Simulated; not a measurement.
# Stack of 1T-HgBr2 under 1T-TiS2, shifted by two thirds of the diagonal in a perpendicular field, part 3 of 4

What dipole does a perpendicular field induce in the stack of 1T-HgBr2 under 1T-TiS2, shifted by two thirds of the diagonal, and does the gap follow? A positive field points along +c.

Plane-wave DFT, LDA, built-in PAW (the session's first sound run).

So far, gap along the path (eV): step 3 (single point, field 0, start network) 0.481; step 5 (field -0.1 V/Å) 0.454; step 6 (field 0.2 V/Å) 0.490; step 7 (field -0.2 V/Å) 0.393; step 8 (field 0.35 V/Å) 0.492.

**9. Response, atoms held**

This step: plane-wave DFT, LDA, built-in PAW; response to a field along the normal, atoms held.

The dipoles give the slope, and the difference of two potentials shows where the field is screened.

This step gave:

| Property | Result |
| --- | --- |
| equivalent conductor thickness p/(ε₀AE) | 10.61 Å |
| distance between the outer atoms | 9.567 Å |

Table of dipole of the cell by applied field:

```
applied field (V/Å)  dipole of the cell (e·Å)
             -0.200                    -0.141
             -0.100                   -0.0763
              0.000                   -0.0118
              0.100                    0.0525
              0.200                     0.117
              0.350                     0.213
```

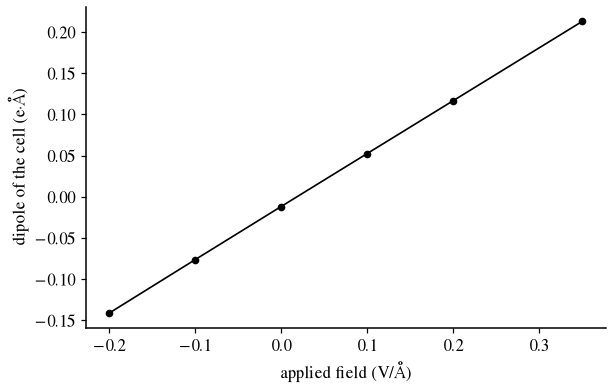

Dipole of the cell against applied field.

Local field over the applied field, running mean. From the potentials at -0.1 and 0.1 V/Å; running mean over 2.5 Å. Table of local field over applied field by z:

```
z (Å)  local field over applied field
    5                           0.998
    6                           0.974
    7                           0.823
    8                           0.486
    9                           0.175
   10                          0.0830
   11                          0.0788
   12                          0.0679
   13                           0.151
   14                           0.269
   15                           0.234
   16                          0.0908
   17                          0.0275
   18                          0.0673
   19                           0.299
   20                           0.653
   21                           0.921
   22                           0.991
   23                           0.999
```

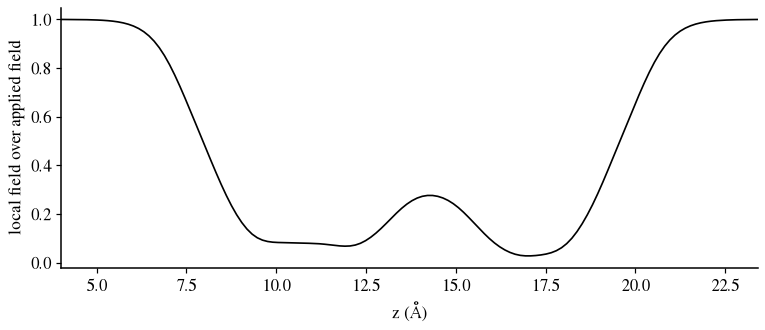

Local field over applied field against z.

Electrons, planar mean, per unit field. The induced electron density by z:

```
z (Å)  induced electron density (e/Å³ per V/Å)
    5                                   8.9e-6
    6                                   1.1e-4
    7                                  0.00101
    8                                  0.00376
    9                                   5.0e-4
   10                                  -6.6e-4
   11                                   3.6e-4
   12                                   1.4e-4
   13                                  -8.9e-4
   14                                 -0.00107
   15                                  0.00205
   16                                   7.7e-5
   17                                  -1.5e-4
   18                                  -3.6e-4
   19                                 -0.00220
   20                                 -0.00244
   21                                  -3.8e-4
   22                                  -3.8e-5
   23                                  -3.4e-6
```

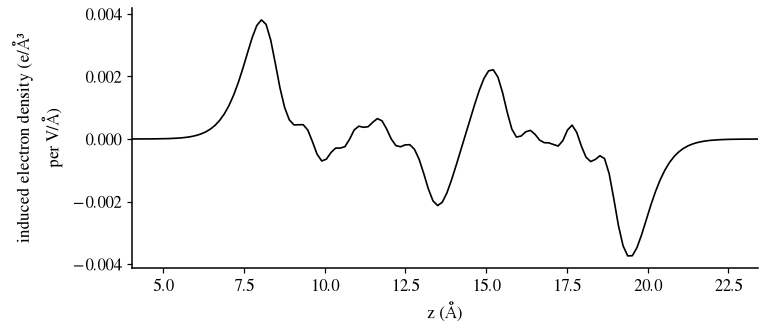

Induced electron density against z.

The smaller of the gaps on the path and on the k-mesh, counted as 0 under 0.03 eV. Gap against applied field:

```
applied field (V/Å)  gap (eV)
             -0.200     0.393
             -0.100     0.454
              0.000     0.481
              0.100     0.488
              0.200     0.490
              0.350     0.492
```

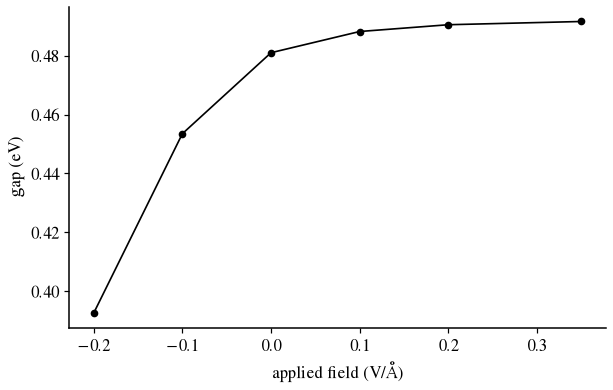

Gap against applied field.

By hand: between -0.1 and 0.1 V/Å the dipole changes by 0.1288 e·Å, a slope of 0.6439 e·Å²/V. A perfect conductor of thickness t has p = ε₀AEt, so t = 180.95 × 0.6439 / 10.979 = 10.61 Å (e/ε₀ = 180.95 V·Å, A in Å²).

The induced dipole is that of a conductor 10.61 Å thick.

**10. With spin-orbit coupling, k-mesh 12×12×1**

This step: plane-wave DFT, PBE, fully relativistic PAW with spin-orbit coupling.

Heavy atoms split their bands by spin-orbit coupling, so this run uses fully relativistic files and two-component states.

Input file input.yaml:

```yaml
crystal:
  lattice:
    - [3.5605338022, 0.0, 0.0]
    - [-1.7802669011, 3.0835127237, 0.0]
    - [0.0, 0.0, 27.5665932968]
  atoms:
    - { symbol: Br, position: [0.6666666667, 0.3333333333, 0.3264821265] }
    - { symbol: Hg, position: [0.0, 0.0, 0.3919471554] }
    - { symbol: Br, position: [0.3333333333, 0.6666666667, 0.4577273587] }
    - { symbol: S, position: [0.3333333333, 0.6666666667, 0.5787977699] }
    - { symbol: Ti, position: [0.6666666667, 0.3333333333, 0.6262257342] }
    - { symbol: S, position: [0.0, 0.0, 0.6735178735] }
kpoints:
  mp_grid: { grid: [12, 12, 1] }
  band_path: { path: [[0, 0, 0], [0.12, 0, 0]], npoints: 24 }
hamiltonian:
  xc: pbe
  pseudopotentials: { kind: paw_fr }
magnetization:
  noncollinear: true
  spin_orbit: true
scf:
  occupations: { method: fermi_dirac, width: 0.05 }
  convergence: { dr2_threshold: 1.0e-09 }
efield:
  axis: 3
  dipole_correction: true
  ramp_position: 0.97
  ramp_width: 0.06
  amplitude: 0
output:
  write_potential: true
  write_density: true
  volumetric_format: npy
```

Run with:

```sh
$ dft run input.yaml --threads 4 --pin off --max-ram 6144MiB --backend cpu --events-out ev --progress --plain --runs-dir out
```

Numbers of over 12 decimals in the logs are rounded to 6 here.

The log of the run:

```text
[...]
non-collinear run that drives no moment, with spin-orbit: no starting moment large enough to seed its density (crystal.atoms[].spin), no starting occupations that ask for one, no magnetisation constraint and no magnetic field, so the semilocal B_xc is pinned to zero
Crystal: 6 atoms, lattice volume = 302.652 Å³
Basis set: ecut = 420 eV, 5859 PW (Γ)
Bands: 70, of which v1, the nominal top of the filled ones, is band 58 counted from 1 (57 counted from 0)
Symmetry: 6 space group operations + 6 with time reversal
[...]
k-points: 19 of 144 (time reversal used)
Projection manifold: j_resolved (fully-relativistic pseudo-atomic orbitals)
[...]
SCF iter   1: F=—  HF=-23730.888975 eV  |F-HF|=—  |Δ(HF+E_count)|=         —  Δρ=3.58e-2  dr2=6.94e0  dr2_m=0.00e0 (ungated)  ethr=3.10e-3  |M|=0.00e0 ∫|m|=0.00e0 μB  |m|>n=0.0e0 m-floor=0.0e0 τ_xc=0.0e0  β_m=1.00  p=0.000 e·Å  D=5.83e-7 V/Å  ΔV_dip=-0.00 eV  dr2_dipole=1.24e-1  V_vac-E_F(+/−)=6.07/6.07 eV  ⟨swp⟩=11.7  Hψ=7298  notcnv=0
[...]
spin=Noncollinear: LDOS preconditioning applied to the charge; magnetization (m_x, m_y, m_z) channels mix plain (no charge-response kernel on spin).
SCF iter   2: F=—  HF=-23732.205511 eV  |F-HF|=—  |Δ(HF+E_count)|=    1.32e0  Δρ=7.99e-2  dr2=2.96e1  dr2_m=0.00e0 (ungated)  ethr=3.10e-3  |M|=0.00e0 ∫|m|=0.00e0 μB  |m|>n=0.0e0 m-floor=0.0e0 τ_xc=0.0e0  β_m=0.49  p=0.057 e·Å  D=3.43e-2 V/Å  ΔV_dip=-0.94 eV  dr2_dipole=2.37e-2  V_vac-E_F(+/−)=5.28/6.22 eV  ⟨swp⟩=4.1  Hψ=3632  notcnv=0  defer=49  recentre
[...]
SCF iter  14: F=-23729.283124 eV  HF=-23729.283124 eV  |F-HF|=1.13e-10  |Δ(HF+E_count)|=  2.18e-10  Δρ=1.98e-7  dr2=1.78e-10  dr2_m=0.00e0 (ungated)  ethr=1.72e-12  |M|=0.00e0 ∫|m|=0.00e0 μB  |m|>n=0.0e0 m-floor=0.0e0 τ_xc=0.0e0  p=-0.013 e·Å  D=-7.87e-3 V/Å  ΔV_dip=0.22 eV  dr2_dipole=1.59e-11  V_vac-E_F(+/−)=5.87/5.65 eV  ⟨swp⟩=11.0  Hψ=4240  notcnv=0
SCF 1 converged in 14 iterations: F = -23729.283124 eV  dr2 = 1.78e-10
[...]
SCF converged after 14 iterations
Magnetization: |M| = 0.0000 μB,  M = (+0.0000, +0.0000, +0.0000) μB
Absolute magnetization: 0.0000 μB (∫|m|)
  site 0: m = (+0.0000, +0.0000, +0.0000) μB, |m| = 0.0000 μB  (R = 1.13 Å)
  site 1: m = (+0.0000, +0.0000, +0.0000) μB, |m| = 0.0000 μB  (R = 1.13 Å)
  site 2: m = (+0.0000, +0.0000, +0.0000) μB, |m| = 0.0000 μB  (R = 1.13 Å)
  site 3: m = (+0.0000, +0.0000, +0.0000) μB, |m| = 0.0000 μB  (R = 1.00 Å)
  site 4: m = (+0.0000, +0.0000, +0.0000) μB, |m| = 0.0000 μB  (R = 1.00 Å)
  site 5: m = (+0.0000, +0.0000, +0.0000) μB, |m| = 0.0000 μB  (R = 1.00 Å)
Free energy (F): -23729.283124 eV
[...]
Internal energy: -23729.282850 eV  (E = F + TS)
E sigma→0 (E₀):  -23729.282987 eV
Entropy (-TS):   -0.000274 eV (-0.046 meV/atom)
Fermi energy:    0.219084 eV
Dipole field:    D = -0.007876 V/Å  (p = -0.013173 e·Å, saw-weighted, corrected)
Work function:   Φ+ = 5.8684 eV   Φ− = 5.6513 eV
[...]
--- Band table (eV; the first three rows and the last of 19) ---
  k-point 0: bands = [... 54 lower, -0.0974, -0.0974, 0.0310, 0.0310, 0.4807, 0.4807, 0.4841, 0.4841, ... 8 higher]
  k-point 1: bands = [... 54 lower, -0.4423, -0.4417, -0.1449, -0.1437, 0.6643, 0.6643, 0.8001, 0.8002, ... 8 higher]
  k-point 2: bands = [... 54 lower, -0.3739, -0.3579, -0.3169, -0.3110, 0.7162, 0.7169, 1.1994, 1.1995, ... 8 higher]
  k-point 18: bands = [... 54 lower, -1.3353, -1.3258, -1.1335, -1.1323, 0.8767, 0.8767, 1.6257, 1.6320, ... 8 higher]
```

It took 66 s on 4 threads of Arm Neoverse V2, shared host; peak memory 2.2 GiB; 4.3 min of CPU time.

Numbers from this step:

* energy at zero smearing: -23729.2830 eV
* dipole along the normal: -0.01317 e·Å
* gap along the path: 0.4497 eV
* smallest direct gap along the path: 0.4497 eV
* step between the vacuum levels: 0.2171 eV
* ionisation energy, upper face: 6.056 eV
* electron affinity, upper face: 5.607 eV
* ionisation energy, lower face: 5.839 eV
* gap, the smaller of path and mesh: 0.4497 eV

Electronic bands along the path, in eV, zero at the Fermi level of the run, which the smearing sets inside the gap:

```
point  band 55  band 56  band 57  band 58  band 59  band 60  band 61  band 62
    Γ    -0.32    -0.32    -0.19    -0.19     0.26     0.26     0.27     0.27
  end    -0.68    -0.67    -0.45    -0.45     0.49     0.49     0.77     0.77
```

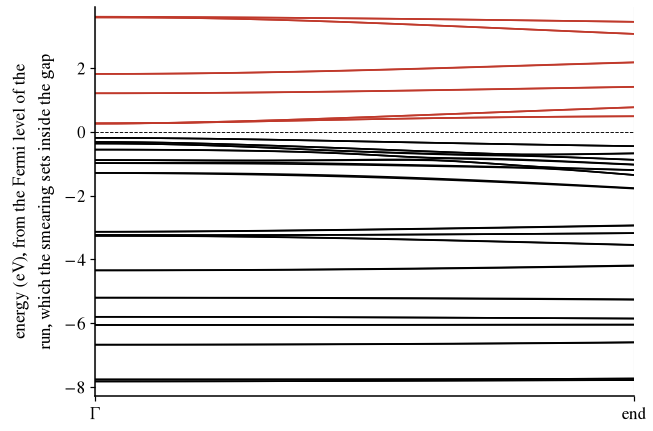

Electronic bands along the path; lines of filled and empty bands in two colours.

The gap is 0.45 eV, with the valence edge 6.06 eV and the conduction edge 5.61 eV under the upper vacuum level.

**11. Spin splitting near the zone centre, field 0**

This step: plane-wave DFT, PBE, fully relativistic PAW with spin-orbit coupling; spin splitting near the zone centre.

Levels that meet at the zone centre are followed outwards; a split that grows in proportion to k gives the Rashba parameter as ΔE/2k.

This step gave:

| Quantity | Value |
| --- | --- |
| largest split over 2k that stays linear in k | 0.2781 eV Å |

Groups of levels that meet at the zone centre and whose split, tested at two k, grows in proportion to k or stays under 1 meV; groups that fail this test are left out. Spin splitting, by row:

```
level at the first point (eV from the Fermi level)  states  split at k = 0.031 1/A (eV)  split over 2k (eV Å)
                                            -1.288       2                       0.0135                0.2208
                                           -0.9785       2                        0.017                0.2781
                                           -0.8837       2                      3.00e-4                     0
                                           -0.5562       2                       0.0021               0.03435
                                           -0.3165       2                      1.00e-4                     0
                                            -0.188       2                      1.00e-4                     0
                                              1.21       2                        0.001               0.01636
                                             1.817       2                       0.0013               0.02127
```

**12. With spin-orbit coupling, k-mesh 12×12×1, field 0.1 V/Å**

This step: plane-wave DFT, PBE, fully relativistic PAW with spin-orbit coupling.

The same in a field along the normal.

input.yaml: that of step 10 with these lines changed.

```diff
@@ -27,5 +27,5 @@
   dipole_correction: true
-  ramp_position: 0.97
-  ramp_width: 0.06
-  amplitude: 0
+  ramp_position: 0.9547
+  ramp_width: 0.0852
+  amplitude: 0.1
 output:
```

The log of the run:

```text
[...]
Crystal: 6 atoms, lattice volume = 302.652 Å³
Basis set: ecut = 420 eV, 5859 PW (Γ)
Bands: 70, of which v1, the nominal top of the filled ones, is band 58 counted from 1 (57 counted from 0)
Symmetry: 6 space group operations + 6 with time reversal
[...]
k-points: 19 of 144 (time reversal used)
[...]
k-point 1: bands = [... 54 lower, -0.3907, -0.3905, -0.1830, -0.1816, 0.7192, 0.7193, 0.8551, 0.8552, ... 8 higher]
  k-point 2: bands = [... 54 lower, -0.3675, -0.3617, -0.3055, -0.3012, 0.7713, 0.7717, 1.2545, 1.2546, ... 8 higher]
  k-point 18: bands = [... 54 lower, -1.3807, -1.3706, -1.1490, -1.1490, 0.9316, 0.9316, 1.6811, 1.6854, ... 8 higher]
[key lines of the parts left out:]
SCF converged after 15 iterations
Magnetization: |M| = 0.0000 μB,  M = (+0.0000, +0.0000, +0.0000) μB
Free energy (F): -23729.285006 eV
Fermi energy:    0.242223 eV
Dipole field:    D = 0.030350 V/Å  (p = 0.050762 e·Å, saw-weighted, corrected)
```

Elapsed: 68 s, on 4 threads; peak memory 2.3 GiB; 4.4 min of CPU time.

Numbers from this step:

| Item | Value |
| --- | --- |
| energy at zero smearing | -23729.2849 eV |
| dipole along the normal | 0.05076 e·Å |
| gap along the path | 0.5188 eV |
| smallest direct gap along the path | 0.5188 eV |
| gap, the smaller of path and mesh | 0.5188 eV |

The dipole is 0.0508 e·Å, and the gap 0.519 eV.

**13. Spin splitting near the zone centre, field 0.1 V/Å**

This step: plane-wave DFT, PBE, fully relativistic PAW with spin-orbit coupling; spin splitting near the zone centre.

This step gave:

```
largest split over 2k that stays linear in k : 0.1652 eV Å
```

**14. Varying the input: basis.xc_grid = 4**

This step: plane-wave DFT, LDA, built-in PAW.

A run with a changed input: it repeats the earlier run at 0.1 V/Å with basis.xc_grid to 4.

input.yaml, the sections that differ from step 12:

```yaml
kpoints:
  mp_grid: { grid: [18, 18, 1] }
  band_path:
    path: [[0, 0, 0], [0.5, 0, 0], [0.33333333, 0.33333333, 0], [0, 0, 0]]
    npoints: 16
hamiltonian:
  xc: lda
scf:
  occupations: { method: fermi_dirac, width: 0.05 }
  convergence: { dr2_threshold: 1.0e-10 }
basis:
  xc_grid: 4
# crystal, efield, output: as in step 12
# magnetization: removed
```

The log of the run:

```text
[...]
Crystal: 6 atoms, lattice volume = 302.652 Å³
Basis set: ecut = 420 eV, 5859 PW (Γ), exchange–correlation on 96×96×768 points (64 copies of the dense FFT grid, shifted against one another)
Bands: 35, of which v1, the nominal top of the filled ones, is band 29 counted from 1 (28 counted from 0)
Symmetry: 6 space group operations
[...]
k-points: 37 of 324 (time reversal used)
[...]
SCF iter   1: F=—  HF=-23105.634515 eV  |F-HF|=—  |Δ(HF+E_count)|=         —  Δρ=3.49e-2  dr2=6.56e0  ethr=3.10e-3  p=0.071 e·Å  D=4.23e-2 V/Å  ΔV_dip=-1.17 eV  dr2_dipole=1.31e-1  V_vac-E_F(+/−)=6.99/5.70 eV  ⟨swp⟩=11.6  Hψ=7268  notcnv=0
[...]
SCF iter  15: F=-23103.984936 eV  HF=-23103.984936 eV  |F-HF|=3.64e-10  |Δ(HF+E_count)|=   1.89e-9  Δρ=1.06e-7  dr2=5.27e-11  ethr=1.00e-12  p=0.053 e·Å  D=3.14e-2 V/Å  ΔV_dip=-0.87 eV  dr2_dipole=4.01e-13  V_vac-E_F(+/−)=6.75/5.16 eV  ⟨swp⟩=4.2  Hψ=3456  notcnv=0
SCF 1 converged in 15 iterations: F = -23103.984936 eV  dr2 = 5.27e-11
[...]
SCF converged after 15 iterations
Free energy (F): -23103.984936 eV
[...]
Internal energy: -23103.984766 eV  (E = F + TS)
E sigma→0 (E₀):  -23103.984851 eV
Entropy (-TS):   -0.000170 eV (-0.028 meV/atom)
Fermi energy:    -0.033816 eV
Dipole field:    D = 0.031400 V/Å  (p = 0.052518 e·Å, saw-weighted, corrected)
Work function:   not extracted (applied field tilts the vacuum); planar V_es + V_field profile in the machine report
[...]
--- Band table (eV; the first three rows and the last of 37) ---
  k-point 0: bands = [... 25 lower, -0.4365, -0.4365, -0.2454, -0.2454, 0.2428, 0.2428, 1.1315, 1.6187, ... 2 higher]
  k-point 1: bands = [... 25 lower, -0.6298, -0.5424, -0.4912, -0.4147, 0.3749, 0.4346, 1.2046, 1.7196, ... 2 higher]
  k-point 2: bands = [... 25 lower, -1.0381, -0.7750, -0.6694, -0.5193, 0.4709, 0.7313, 1.3531, 1.9447, ... 2 higher]
  k-point 36: bands = [... 25 lower, -2.3509, -2.1110, -1.6594, -1.4099, 0.6248, 1.4041, 1.4139, 1.6301, ... 2 higher]
```

Run time: 18 s. Hardware: 4 threads; peak memory 0.9 GiB.

Numbers from this step:

| Item | Value |
| --- | --- |
| energy at zero smearing | -23103.9849 eV |
| dipole along the normal | 0.05252 e·Å |
| gap along the path | 0.4882 eV |
| smallest direct gap along the path | 0.4882 eV |
| gap, the smaller of path and mesh | 0.4882 eV |

(Continued in part 4 of 4.)

[Logs are printed without paths, hosts, clocks, repeated set-up lines and the standing remarks that a program may print on its own settings, such as how far it seeks lower states.]

[Hosts, paths, dates, database ids (printed as entryN), source tags and the programs' standing remarks are cut or masked in the printed files.]

[Maps of the electrostatic potential energy from the program leave out the sawtooth potential of an applied field or a dipole correction, so their vacuum need not be flat; planar profiles and work functions include it.]
